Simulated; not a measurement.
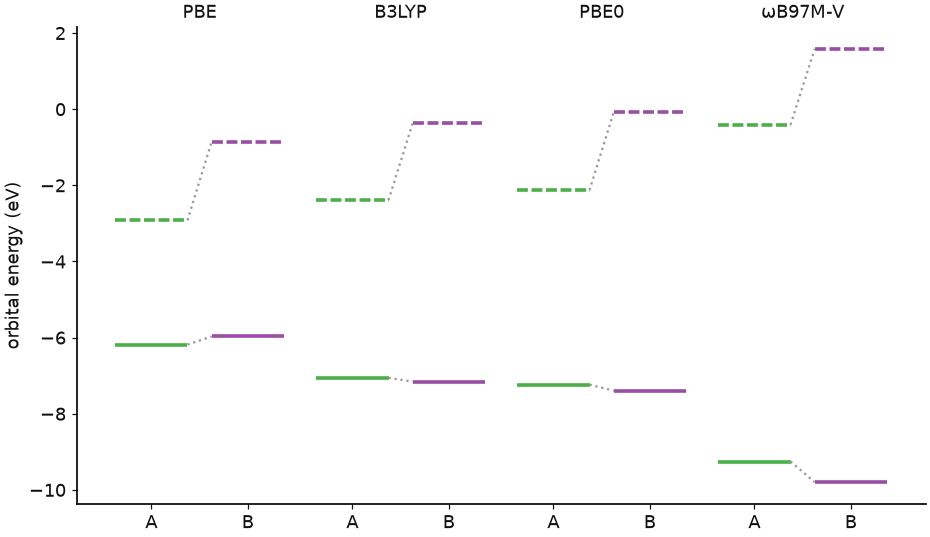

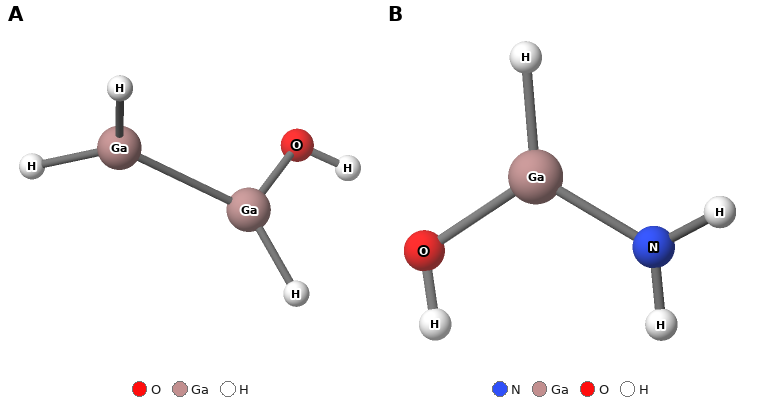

One change: A, Ga₂H₄O (SMILES [OH][GaH][GaH2]), becomes B, GaNH₄O (SMILES [NH2][GaH][OH]). GaH₂ on Ga is replaced by NH₂. HOMO (solid) and LUMO (dashed) computed in def2-TZVPP at PBE0-D4/def2-TZVP geometries, both minima by their frequencies, gas phase. Empty levels above zero depend strongly on the basis.

Q: What does the change do to HOMO and LUMO?

A: PBE: the HOMO rises by 0.21 eV, the LUMO rises by 2.06 eV, and the separation goes from 3.27 to 5.11 eV. B3LYP: the HOMO falls by 0.10 eV, the LUMO rises by 2.02 eV, and the separation goes from 4.67 to 6.78 eV. PBE0: the HOMO falls by 0.16 eV, the LUMO rises by 2.04 eV, and the separation goes from 5.11 to 7.31 eV. ωB97M-V: the HOMO falls by 0.54 eV, the LUMO rises by 1.99 eV, and the separation goes from 8.85 to 11.38 eV.

Q: Do the functionals agree on the effect?

A: Not on every direction; the HOMO shift lies between −0.54 and 0.21 eV and the LUMO shift between 1.99 and 2.06 eV, while the separations themselves differ by up to 6.3 eV between functionals.
